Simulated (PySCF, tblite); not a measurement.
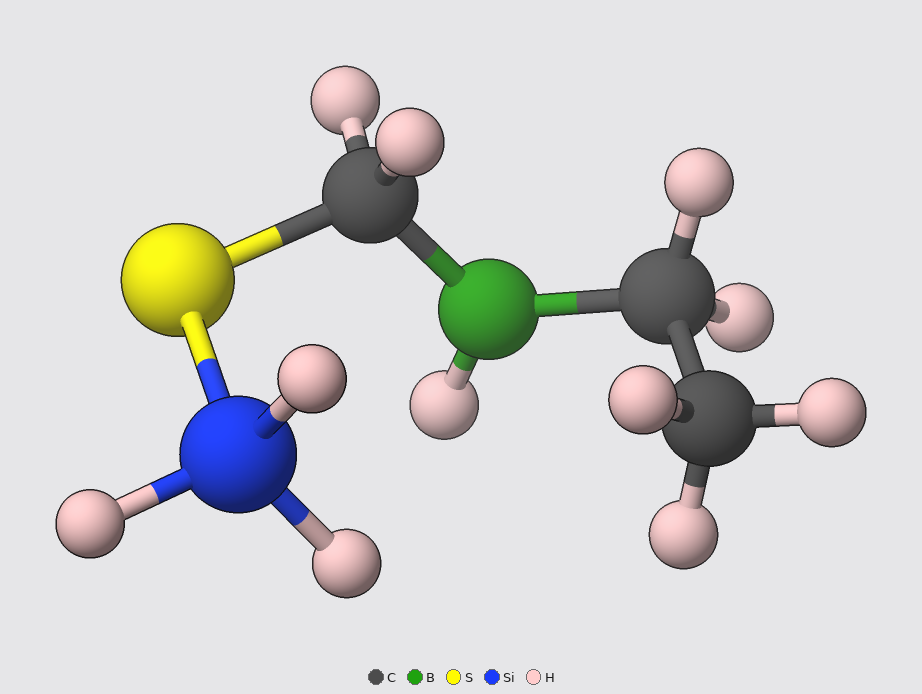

The picture shows a molecular structure as a ball-and-stick model. Every bond is drawn as one stick, whatever its order.

The computed structure is the end point of a GFN2-xTB optimisation. A GFN2-xTB frequency run at this geometry shows a minimum.

Which formula does it have?

C₃H₁₁BSSi, 17 atoms: 3 carbon, 11 hydrogen, 1 boron, 1 sulfur and 1 silicon.

What is its SMILES?

CCBCS[SiH3]

Name functional groups in it.

Among them: Si–H bond, B–H bond.

The parts below concern this one geometry. Atoms keep their numbers from picture to picture.

### Symmetry

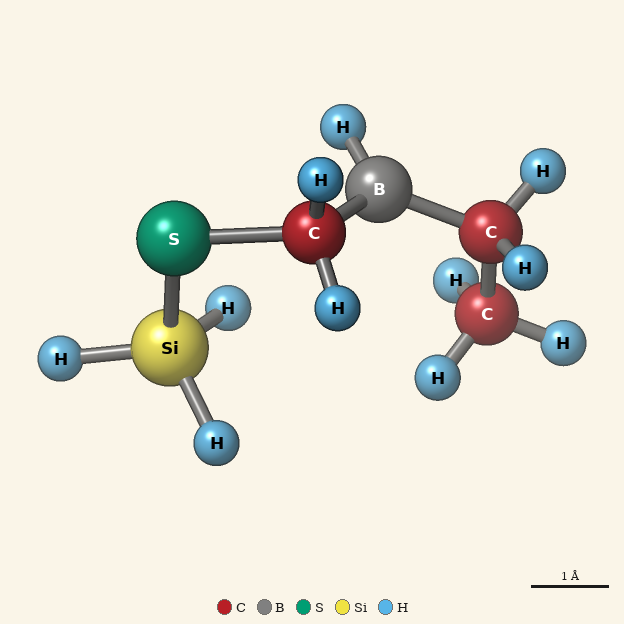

Atoms fade into the background with distance from the viewer. A GFN2-xTB frequency run at this geometry shows a minimum. Masses are those of the most abundant isotopes; constants are for the rigid equilibrium geometry.

What kind of rotor is it, and what are its rotational constants in MHz?

An asymmetric top (C1): A = 3258, B = 1249, C = 962 MHz. Ray's parameter κ is −0.75, nearer the prolate limit.

### Polarisability

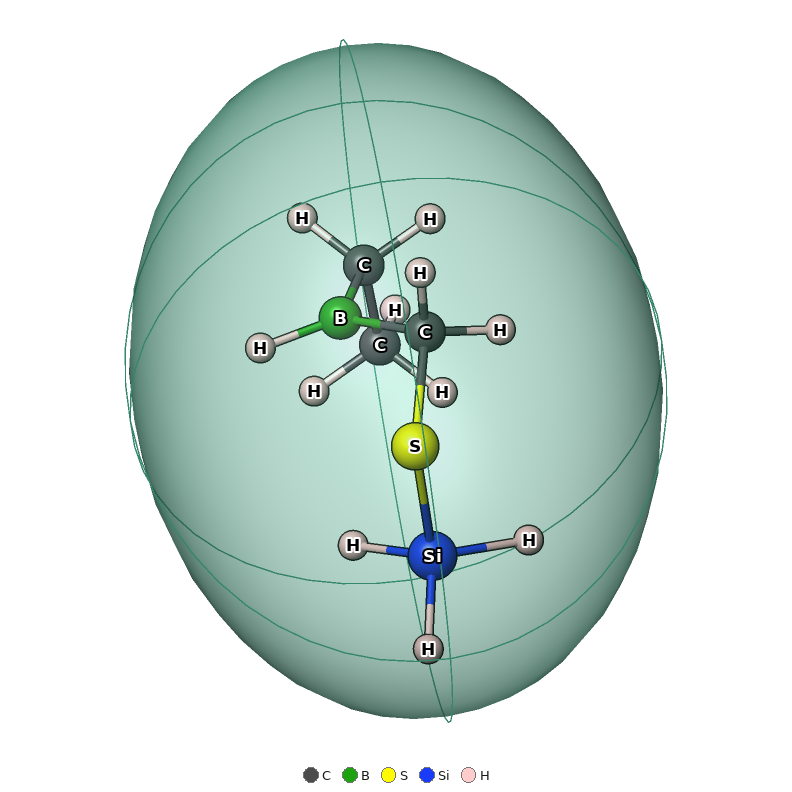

The ellipsoid shows the static dipole polarisability: its half-axes are proportional to the principal values. A GFN2-xTB frequency run at this geometry shows a minimum. Method: ωB97X-D/def2-SVPD (PySCF 2.14.0).

How large and how anisotropic is the polarisability?

Principal values 82.5, 100.0, 109.3 bohr³; mean 97.3 bohr³ (14.41 Å³); anisotropy 23.6 bohr³, so the longest axis is 1.33 times the shortest.

### NMR shielding

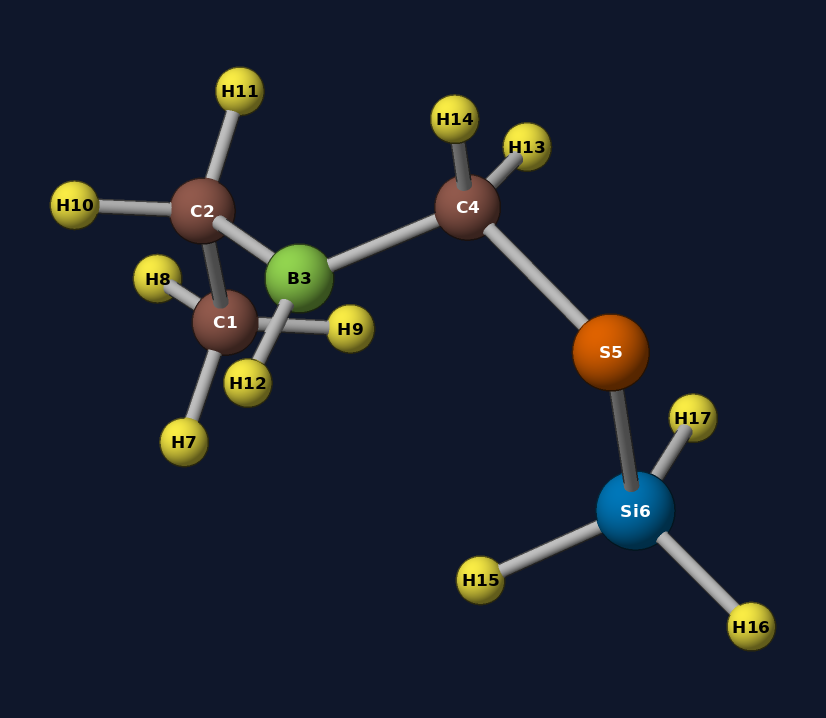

The questions are on isotropic NMR shieldings of the C atoms. A GFN2-xTB frequency run at this geometry shows a minimum. Level of theory: GIAO PBE0/pcSseg-1 NMR shielding, non-relativistic, gas phase (PySCF 2.14.0).

Give the isotropic NMR shieldings of the C atoms atom by atom.

```
atom  σ (ppm)
  C1    180.4
  C2    163.0
  C4    156.2
```

### Charges

The questions are on IAO charges. A GFN2-xTB frequency run at this geometry shows a minimum. Properties computed with PBE0/pcSseg-1, gas phase (PySCF 2.14.0).

List the IAO charges.

```csv
atom,value (e)
C1,−0.40
C2,−0.40
B3,0.21
C4,−0.48
S5,−0.18
Si6,0.54
H7,0.14
H8,0.15
H9,0.13
H10,0.15
H11,0.13
H12,0.01
H13,0.15
H14,0.19
H15,−0.13
H16,−0.10
H17,−0.13
```

### Quadrupole coupling

A GFN2-xTB frequency run at this geometry shows a minimum. Electric field gradients from the ground-state density, PBE0/pcSseg-1 (PySCF 2.14.0), non-relativistic apart from any core potentials.

Give the largest field-gradient component, the quadrupole coupling constant and the asymmetry for 11B at B3 (Q = 40.59 mb), 33S at S5 (Q = −67.81 mb), 2H at H7 (Q = 2.86 mb), 2H at H8 (Q = 2.86 mb).

```
atom  V_zz (a.u.)  e²qQ/h (MHz)     η
  B3        0.626          5.97  0.06
  S5       −2.357          37.6  0.82
  H7        0.314         0.211  0.02
  H8        0.315         0.212  0.02
```

The geometry is semi-empirical. Around B, Si such bond lengths and angles can be off by a tenth of an ångström or more and by several degrees, and values that hang on the shape move with them.

Wall-clock times with 17 atoms in the input: PBE0/pcSseg-1 NMR shielding in PySCF, 32 s; TDDFT wB97X-D/def2-SVPD in PySCF, 47 s. They ran on one thread of Arm Neoverse V1. The times give a sense of scale, and aren't a controlled comparison. The hosts were shared, so the times are rough.
